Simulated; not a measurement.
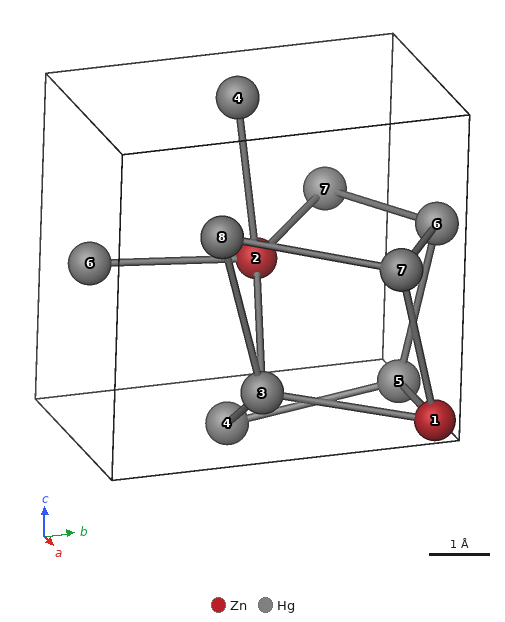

*The input geometry (ball-and-stick view of the cell of the calculation, seen slightly off an axis; atoms are numbered from 1 in the order of the input).*

ZnHg3: single-point calculation

System: ZnHg3 (8 atoms in the cell).
Method: DFT PBE, scalar-relativistic, plane waves, PAW, no spin polarisation.

The structure was made by swapping elements on the sites of another compound; it need not be a known phase. It belongs to a series of runs on one base structure; here: the structure that the rattled A15 type (Pm-3n, No. 223) fell into. Figures and captions count atoms from 1; the log counts them from 0 in places.

### Log
```
Engine: dft, x86_64-unknown-linux-gnu
Pseudopotentials: kind: paw
Pseudopotential: Zn, paw, valence charge 12, recommended cutoff 420 eV (normal), Zn.paw
Pseudopotential: Hg, paw, valence charge 20, recommended cutoff 420 eV (normal), Hg.paw
Functional definition: PBE
  parameter kappa = 0.804
  parameter beta = 0.06672455060314922
  exchange = pbe_x(kappa = kappa, mu = beta*pi^2/3)
  correlation = pbe_c(beta = beta)
Crystal: 8 atoms, lattice volume = 196.716 Å³
Basis set: ecut = 420 eV, 3847 PW (Γ), exchange–correlation on 80×80×80 points (8 copies of the dense FFT grid, shifted against one another)
Bands: 87, of which v1, the nominal top of the filled ones, is band 72 counted from 1 (71 counted from 0)
Symmetry: 1 space group operations
Space group: P1 (ITA 1), of the structure as read, at distance tolerance 5.8e-5 Å
k-points: 36 of 64 (time reversal used)
Non-local potential: Zn, projectors of the file, l = 0: 2, l = 1: 2, l = 2: 3, l = 3: 1
Non-local potential: Hg, projectors of the file, l = 0: 3, l = 1: 2, l = 2: 2, l = 3: 1
PAW form: soft (Blöchl's): semilocal exchange-correlation on the pseudo side does not see the compensation charge
PAW one-centre angular grid: Zn, 590 points (default); XC on 64 Gauss nodes
PAW one-centre angular grid: Hg, 590 points (default); XC on 64 Gauss nodes
Initial density: superposition of atomic densities (neutral atoms: chi_scale 0, normalization atom), corrected by the library's trained network
Initial wavefunctions: pseudopotential atomic-orbital guess
Functional: x = pbe(κ = 0.804, μ = 0.2195149727645171), c = pbe(β = 0.06672455060314922)
SCF iter   1: F=—  HF=-89518.188646 eV  |F-HF|=—  |Δ(HF+E_count)|=         —  Δρ=1.16e-3  dr2=4.08e-3  ethr=1.77e-3  ⟨swp⟩=5.5  Hψ=10521  notcnv=0  defer=62
preconditioner: auto → Resta (q_TF=auto, 2.590 Å⁻¹)  ε∞=6.9  [insulator: Δε(μ)=0.133 eV  Ē_g=10.713 eV  σ=0.100 eV  W_gap=0.65  n_scr=60 (ndim 8)  ℏωp=25.9 eV  f_vac=0.008  D(μ)=0.95/eV (n_scr^D=0)  ε∞_Penn≈6.9]
SCF iter   2: F=—  HF=-89518.192354 eV  |F-HF|=—  |Δ(HF+E_count)|=   3.71e-3  Δρ=7.09e-4  dr2=1.51e-3  ethr=2.83e-6  ⟨swp⟩=2.2  Hψ=5435  notcnv=0  defer=86
SCF iter   3: F=—  HF=-89518.192495 eV  |F-HF|=—  |Δ(HF+E_count)|=   1.42e-4  Δρ=5.15e-4  dr2=3.96e-4  ethr=1.05e-6  ⟨swp⟩=2.0  Hψ=4559  notcnv=0  defer=10
automatic band count: iteration 3 solves 83 bands in place of 87: the levels show a gap, and the empty bands left out lie too high to hold charge; the band table lists the bands solved (type scf.n_extra_bands for more)
SCF iter   4: F=—  HF=-89518.192280 eV  |F-HF|=—  |Δ(HF+E_count)|=   2.15e-4  Δρ=1.05e-4  dr2=1.91e-5  ethr=2.75e-7  ⟨swp⟩=2.0  Hψ=4559  notcnv=0  defer=10
SCF iter   5: F=—  HF=-89518.192279 eV  |F-HF|=—  |Δ(HF+E_count)|=   1.38e-6  Δρ=4.66e-5  dr2=4.10e-6  ethr=1.33e-8  ⟨swp⟩=2.1  Hψ=4206  notcnv=0  defer=10
SCF iter   6: F=—  HF=-89518.192280 eV  |F-HF|=—  |Δ(HF+E_count)|=   1.79e-6  Δρ=8.55e-6  dr2=1.62e-7  ethr=2.85e-9  ⟨swp⟩=2.0  Hψ=4554  notcnv=0  defer=10
SCF iter   7: F=-89518.192281 eV  HF=-89518.192281 eV  |F-HF|=7.28e-11  |Δ(HF+E_count)|=   1.17e-7  Δρ=2.98e-6  dr2=1.50e-8  ethr=6.94e-11  ⟨swp⟩=8.4  Hψ=12092  notcnv=0
SCF 1 converged in 7 iterations: F = -89518.192281 eV  dr2 = 1.50e-8
  greatest PAW one-centre occupation: 1.000 electrons in one spin orbital (limit 2), on the Hg atom at site 4 (counted from 0), in its partial waves of l = 0
```

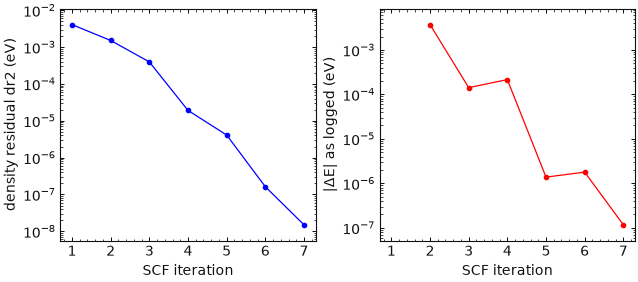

*Convergence of the self-consistent field: density residual dr2 and size of the energy change against the SCF iteration.*

The residual falls at every step.

```
SCF converged after 7 iterations
Free energy (F): -89518.192281 eV
Harris-Foulkes:  -89518.192281 eV  (|F-HF|=7.28e-11)
Internal energy: -89518.187545 eV  (E = F + TS)
E sigma→0 (E₀):  -89518.189913 eV
Entropy (-TS):   -0.004735 eV (-0.592 meV/atom)
Fermi energy:    11.971030 eV
--- Per-component energies (eV) ---
  E_band       = -2541.113850
  E_kinetic    = 3884.199703
  E_local      = -19836.947158  (includes V_loc(G=0)·N_el)
  E_nonlocal   = 1657.852088
  E_hartree    = 8437.631840
  E_xc         = -1596.287749
  E_vxc        = -1676.280110  (∫ρ·V_xc dr)
  E_paw        = -63321.857886  (= ΣΔE_a)
  E_vpaw       = -3445.202791  (= ΣTr[D̂ρ^β])
  E_aug_tail   = 0.004842  (compensation charges beyond the density's cutoff)
  E_ewald      = -18742.783226
  E_smearing   = -0.004735  (= −TS)
  E_closure    = -0.000000  (closes the sum)
  Σ components = -89518.192281   (vs F -89518.192281, Δ=0.00e0)
--- Forces (eV/Å), atoms counted from 1 ---
  atom   1  Zn     0.00019897     0.00171331    -0.00094525
  atom   2  Zn    -0.00062624    -0.00172031     0.00117160
  atom   3  Hg    -0.00418433     0.00019293    -0.00144409
  atom   4  Hg     0.00264757     0.00174494    -0.00047217
  atom   5  Hg    -0.00229018    -0.00121248     0.00192989
  atom   6  Hg    -0.00042291     0.00151645     0.00000612
  atom   7  Hg     0.00347616    -0.00133299     0.00025015
  atom   8  Hg     0.00120012    -0.00090954    -0.00048674
  max |Σ_I F_I| component: 9.51e-6 eV/Å
--- Stress (GPa, compression-positive) ---
       -0.006648       0.038449       0.020628
        0.038449       0.040332       0.022679
        0.020628       0.022679       0.031688
  P = ⅓ Tr σ = 0.0218 GPa (0.218 kbar)
--- Band table (eV; the first three rows and the last of 36) ---
  k-point 0: bands = ["-102.9940", "-102.9372", "-102.9362", "-102.9021", "-102.8741", "-102.8728", "-51.4534", "-51.4280", "-51.4231", "-51.3950", "-51.3925", "-51.3784", "-51.3741", "-51.3716", "-51.3687", "-51.3533", "-51.3363", "-51.3292", "-51.3259", "-51.3251", "-51.3114", "-51.3096", "-51.3039", "-51.3024", "3.3873", "4.1378", "4.2593", "4.2737", "4.2778", "4.3452", "4.4249", "4.4596", "4.4717", "4.5350", "4.5478", "4.6257", "4.6939", "4.7090", "4.7390", "4.7475", "4.7985", "4.9300", "4.9442", "5.1078", "5.1260", "5.1785", "5.1969", "5.2232", "5.2459", "5.2610", "5.3556", "5.3744", "5.4159", "5.4308", "5.4931", "5.5227", "5.5820", "5.5989", "5.6862", "5.7449", "5.7483", "5.7609", "5.8041", "6.0012", "6.0895", "8.7261", "8.9002", "8.9310", "9.4636", "9.6871", "10.5770", "12.1428", "12.4752", "13.0395", "13.0823", "13.3862", "13.6495", "14.4091", "15.0746", "15.5073", "15.5698", "16.0436", "17.2098"]
  k-point 1: bands = ["-102.9940", "-102.9372", "-102.9362", "-102.9021", "-102.8741", "-102.8728", "-51.4532", "-51.4275", "-51.4221", "-51.3941", "-51.3922", "-51.3782", "-51.3744", "-51.3712", "-51.3677", "-51.3547", "-51.3374", "-51.3292", "-51.3260", "-51.3251", "-51.3116", "-51.3107", "-51.3039", "-51.3026", "3.6664", "4.1878", "4.2449", "4.2632", "4.3509", "4.3766", "4.4163", "4.4828", "4.4995", "4.5575", "4.6055", "4.6924", "4.7174", "4.7384", "4.7876", "4.8154", "4.8751", "4.9152", "4.9821", "5.0425", "5.0581", "5.1470", "5.1857", "5.1982", "5.2399", "5.2832", "5.2917", "5.3541", "5.4092", "5.4363", "5.4607", "5.5040", "5.5280", "5.5701", "5.6375", "5.6957", "5.7447", "5.7688", "5.7918", "5.9319", "6.0677", "6.9248", "8.9234", "9.5113", "9.6843", "10.3821", "10.9364", "11.1748", "12.3015", "12.5980", "13.0684", "13.6204", "13.7592", "14.4027", "15.4569", "15.8357", "16.1527", "16.9121", "17.5958"]
  k-point 2: bands = ["-102.9940", "-102.9372", "-102.9362", "-102.9021", "-102.8741", "-102.8728", "-51.4531", "-51.4272", "-51.4208", "-51.3935", "-51.3915", "-51.3779", "-51.3747", "-51.3709", "-51.3659", "-51.3568", "-51.3385", "-51.3292", "-51.3261", "-51.3252", "-51.3127", "-51.3111", "-51.3039", "-51.3028", "4.0994", "4.1701", "4.2189", "4.3074", "4.3836", "4.4232", "4.4683", "4.5085", "4.5366", "4.6522", "4.6911", "4.6966", "4.7359", "4.7819", "4.7939", "4.8616", "4.9028", "4.9255", "4.9961", "5.0431", "5.0792", "5.1199", "5.1887", "5.1923", "5.2426", "5.2601", "5.2910", "5.3622", "5.3861", "5.4191", "5.4338", "5.4643", "5.4842", "5.5347", "5.5983", "5.6712", "5.7052", "5.7351", "5.7640", "5.7793", "5.8460", "6.0361", "9.3049", "9.5347", "9.8401", "10.0411", "10.7956", "11.3156", "11.7989", "12.2789", "13.2340", "13.3230", "14.7862", "15.1087", "15.6993", "15.9707", "16.1472", "17.3399", "18.0687"]
  k-point 35: bands = ["-102.9940", "-102.9372", "-102.9362", "-102.9021", "-102.8741", "-102.8728", "-51.4527", "-51.4249", "-51.4199", "-51.3921", "-51.3901", "-51.3774", "-51.3742", "-51.3699", "-51.3646", "-51.3585", "-51.3414", "-51.3301", "-51.3250", "-51.3244", "-51.3146", "-51.3128", "-51.3055", "-51.3040", "4.3367", "4.3880", "4.3945", "4.4476", "4.4974", "4.5190", "4.5682", "4.5870", "4.6066", "4.6853", "4.7188", "4.7756", "4.7922", "4.7984", "4.8388", "4.8731", "4.9139", "4.9417", "4.9633", "5.0057", "5.0318", "5.0404", "5.1121", "5.1299", "5.1780", "5.1847", "5.3438", "5.3576", "5.3682", "5.4187", "5.4621", "5.5085", "5.6228", "5.6337", "5.6673", "5.7084", "5.7670", "5.8062", "5.8081", "5.8593", "6.8912", "7.0110", "7.6345", "7.6927", "7.8130", "7.8816", "8.5463", "8.6559", "15.8561", "15.9004", "16.1323", "16.4706", "16.4752", "16.8563", "17.5040", "17.5979", "17.8708", "18.1947", "18.4492"]
```

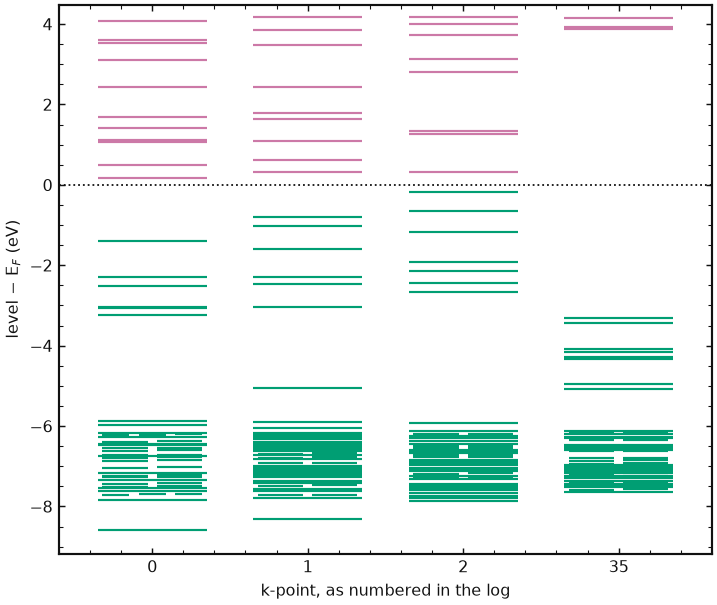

*Kohn–Sham levels near the Fermi level (dotted) at the few k-points that the log prints; levels within 0.02 eV of each other stand side by side.*

The system is metallic on the full mesh.

This output came from the following input.

### Input
```yaml
crystal:
  lattice:
    - [5.714073736, 0.0, 0.0]
    - [0.7689799077, 5.8787953658, 0.0]
    - [0.7792270286, 0.5490883445, 5.8560684876]
  atoms:
    - { symbol: Zn, position: [0.940155297, 0.9414815485, 0.0546090221] }
    - { symbol: Zn, position: [0.4367733542, 0.5256651953, 0.4773233858] }
    - { symbol: Hg, position: [0.882223761, 0.4534266502, 0.1843859549] }
    - { symbol: Hg, position: [0.3959985576, 0.4660257177, 0.9674320329] }
    - { symbol: Hg, position: [0.4403157769, 0.9478364612, 0.0488791024] }
    - { symbol: Hg, position: [0.476666588, 0.0353144776, 0.5310122374] }
    - { symbol: Hg, position: [0.9907495733, 0.8196381133, 0.5436825379] }
    - { symbol: Hg, position: [0.9371170921, 0.3106118363, 0.6926757266] }
basis:
  ecutwfc: 420
kpoints:
  mp_grid: { grid: [4, 4, 4] }
hamiltonian:
  xc: pbe
scf:
  occupations: { method: gaussian, width: 0.1 }
  lower_state_search: "off"
output:
  forces: true
  stress: true
  eigenvalues: true
```

Run as:
```bash
dft run input.yaml --threads 1 --pin off --max-ram 2560MiB --backend cpu --events-out ev --progress --plain --runs-dir out
```

### Summary

```tsv
quantity	value
outcome	converged
space group (tolerance 0.01 Å)	P1 (1)
electrons treated	144
free energy	−89518.1923 eV
Fermi energy	11.971 eV
gap on the k-point mesh	none (metallic)
pressure	0.02 GPa
largest force (length of the vector)	0.004 eV/Å
hardware	1 thread of Intel Xeon (Granite Rapids), 176 GiB of memory available, shared host
wall time	24 s
peak memory	0.69 GiB
```

### Remarks

Spin–orbit coupling is left out, which matters for Hg.
